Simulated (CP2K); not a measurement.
# PM3 run of InCNClF (SMILES N#[C][In]([F])[Cl])

What is the energy change on altering one bond length of InCNClF at PM3? 

The results are computed with CP2K 2026.2.

5 further runs of the same task are left out: 1 that didn't finish, 4 set aside as unsound or not needed. Runs told in other sessions of the task aren't counted.

## (1) The system as given

InCNClF: 5 atoms, total charge 0, spin state singlet. SMILES: `N#[C][In]([F])[Cl]`. Geometry: relaxed at PBE0-D4/def2-TZVP.

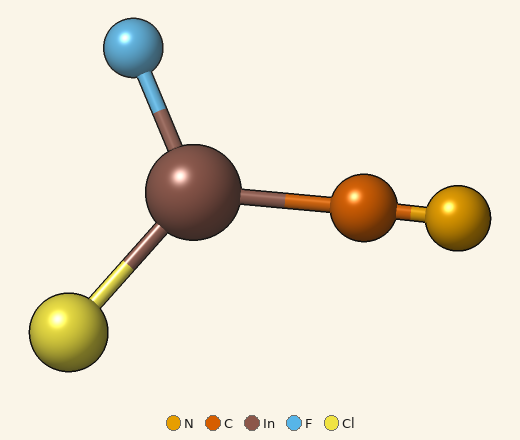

Viewed from a chosen angle; nitrogen amber, carbon orange, indium brown, fluorine blue, chlorine yellow.

## (2) The energy at PM3

File qs.inp:

```
&GLOBAL
  PROJECT_NAME qs
  RUN_TYPE ENERGY
  PRINT_LEVEL MEDIUM
&END GLOBAL

&FORCE_EVAL
  METHOD QUICKSTEP
  &DFT
    &QS
      METHOD PM3
      EPS_DEFAULT 1.0E-10
      &SE
        &COULOMB
          CUTOFF [angstrom] 50
          RC_RANGE [angstrom] 0
        &END COULOMB
        &EXCHANGE
          CUTOFF [angstrom] 50
          RC_RANGE [angstrom] 0
        &END EXCHANGE
      &END SE
    &END QS
    &POISSON
      PERIODIC NONE
      POISSON_SOLVER ANALYTIC
    &END POISSON
    &SCF
      SCF_GUESS ATOMIC
      EPS_SCF 1.0E-06
      MAX_SCF 40
      &OT
        MINIMIZER DIIS
        PRECONDITIONER FULL_ALL
      &END OT
      &OUTER_SCF
        EPS_SCF 1.0E-06
        MAX_SCF 10
      &END OUTER_SCF
    &END SCF
    &PRINT
      &MOMENTS
        PERIODIC F
        REFERENCE COM
        MAX_MOMENT 1
      &END MOMENTS
      &MO_CUBES
        NLUMO 3
        NHOMO -1
        WRITE_CUBE F
      &END MO_CUBES
      &HIRSHFELD OFF
      &END HIRSHFELD
    &END PRINT
  &END DFT
  &SUBSYS
    &CELL
      ABC 14.9 15.7 15.9
      PERIODIC NONE
    &END CELL
    &COORD
      UNIT bohr
      N     -2.6316326     2.7427485     3.1157804
      C     -1.4775769     1.4823012     1.7667050
      In     0.6243655    -0.7362373    -0.7112929
      F      0.8208970    -4.3102763    -0.0750221
      Cl     2.7584332     0.6821911    -4.1745940
    &END COORD
    &TOPOLOGY
      &CENTER_COORDINATES
      &END CENTER_COORDINATES
    &END TOPOLOGY
  &END SUBSYS
&END FORCE_EVAL
```

On the command line:

```console
$ OMP_NUM_THREADS=1 cp2k.psmp -i qs.inp > qs.out 2>&1
```

Output:

```text
CP2K| version string:                                       CP2K version 2026.2
[...]
 GLOBAL| Method name                                                        CP2K
[...]
 GLOBAL| Run type                                                         ENERGY
[...]
                             - Atoms:                                          5
[...]
                             - Spherical basis functions:                     20
[...]
 Number of electrons:                                                         26
[...]
     1 OT DIIS     0.15E+00    0.0     0.32315387       -36.3392540364 -3.63E+01
[...]
     8 OT DIIS     0.15E+00    0.0     0.00000063       -40.1202123728 -9.31E-11
  *** SCF run converged in     8 steps ***
  Core-core repulsion energy [eV]:                           1148.40176211256767
  Core Hamiltonian energy [eV]:                             -1762.72798975978844
  Two-electron integral energy [eV]:                         -954.80054327049106
  Electronic energy [eV]:                                   -2240.12826139503431
  Total energy [eV]:                                        -1091.72649928246642
  Atomic reference energy [eV]:                              1090.43288207024398
  Heat of formation [kcal/mol]:                               -29.83152396216756
[...]
 SE_DIPOLE| Moment [Debye]         -1.85865042      -0.43382779       2.80850705
 SE_DIPOLE| Derivative [a.u.]       0.00000000       0.00000000       0.00000000
 *** WARNING in qs_scf_post_se.F:140 :: Printing of MO cube files not ***
 *** implemented for Semi-Empirical method.                           ***
 ENERGY| Total FORCE_EVAL ( QS ) energy [hartree]            -40.120212372787002
[...]
```

Run time: 0.48 s. Hardware: 1 thread of Arm Neoverse V2, shared host.

## (3) The distorted shape, same level

File gas.inp:

```
&GLOBAL
 PROJECT_NAME gas
 RUN_TYPE ENERGY
 PRINT_LEVEL MEDIUM
&END GLOBAL

&FORCE_EVAL
 METHOD Quickstep
 &DFT
  &QS
   METHOD PM3
   EPS_DEFAULT 1.0E-10
   &SE
    &COULOMB
     CUTOFF [angstrom] 50
     RC_RANGE [angstrom] 0
    &END COULOMB
    &EXCHANGE
     CUTOFF [angstrom] 50
     RC_RANGE [angstrom] 0
    &END EXCHANGE
   &END SE
  &END QS
  &POISSON
   PERIODIC NONE
   POISSON_SOLVER ANALYTIC
  &END POISSON
  &SCF
   SCF_GUESS ATOMIC
   EPS_SCF 1.0E-06
   MAX_SCF 40
   &OT
    MINIMIZER DIIS
    PRECONDITIONER FULL_ALL
   &END OT
   &OUTER_SCF
    EPS_SCF 1.0E-06
    MAX_SCF 10
   &END OUTER_SCF
  &END SCF
  &PRINT
   &MOMENTS
    PERIODIC F
    REFERENCE COM
    MAX_MOMENT 1
   &END MOMENTS
   &MO_CUBES
    NLUMO 3
    NHOMO -1
    WRITE_CUBE F
   &END MO_CUBES
   &HIRSHFELD OFF
   &END HIRSHFELD
  &END PRINT
 &END DFT
 &SUBSYS
  &CELL
   ABC 15 15.9 16.1
   PERIODIC NONE
  &END CELL
  &COORD
   UNIT bohr
   N     -2.9778285     3.1208600     3.5204785
   C     -1.4775769     1.4823012     1.7667050
   In     0.6243655    -0.7362373    -0.7112929
   F      0.8208970    -4.3102763    -0.0750221
   Cl     2.7584332     0.6821911    -4.1745940
  &END COORD
  &TOPOLOGY
   &CENTER_COORDINATES
   &END CENTER_COORDINATES
  &END TOPOLOGY
 &END SUBSYS
&END FORCE_EVAL
```

On the command line:

```console
$ OMP_NUM_THREADS=1 cp2k.psmp -i gas.inp -o gas.out
```

Output:

```text
CP2K| version string:                                       CP2K version 2026.2
[...]
 GLOBAL| Method name                                                        CP2K
[...]
 GLOBAL| Run type                                                         ENERGY
[...]
                             - Atoms:                                          5
[...]
                             - Spherical basis functions:                     20
[...]
 Number of electrons:                                                         26
[...]
     1 OT DIIS     0.15E+00    0.0     0.29720701       -36.7183322368 -3.67E+01
[...]
    11 OT DIIS     0.15E+00    0.0     0.00000059       -39.9547991352 -7.27E-11
  *** SCF run converged in    11 steps ***
  Core-core repulsion energy [eV]:                           1099.81913651748346
  Core Hamiltonian energy [eV]:                             -1750.60685134283608
  Two-electron integral energy [eV]:                         -872.87532270920781
  Electronic energy [eV]:                                   -2187.04451269744004
  Total energy [eV]:                                        -1087.22537617995658
  Atomic reference energy [eV]:                              1090.43288207024398
  Heat of formation [kcal/mol]:                                73.96684886444989
[...]
 SE_DIPOLE| Moment [Debye]         -1.75753244      -0.47268211       2.67170300
 SE_DIPOLE| Derivative [a.u.]       0.00000000       0.00000000       0.00000000
 *** WARNING in qs_scf_post_se.F:140 :: Printing of MO cube files not ***
 *** implemented for Semi-Empirical method.                           ***
 ENERGY| Total FORCE_EVAL ( QS ) energy [hartree]            -39.954799135215652
[...]
```

It took 0.5 s on 1 thread of Arm Neoverse V2, shared host.

## (4) Outcome

Level: PM3.

```
                                                         quantity           value
                                        first shape: total energy    -40.12021 Eh
                                       first shape: dipole moment          3.40 D
                                   first shape: heat of formation  -29.8 kcal/mol
                                    distorted shape: total energy    -39.95480 Eh
                                   distorted shape: dipole moment          3.23 D
                               distorted shape: heat of formation   74.0 kcal/mol
energy change with the N1–C2 bond stretched from 1.152 to 1.498 Å        4.501 eV
```

**Reading.** With the N1–C2 bond stretched from 1.152 to 1.498 Å the energy rises by 4.50 eV (434 kJ/mol). The first shape isn't relaxed at this level, so the change isn't measured from a minimum.
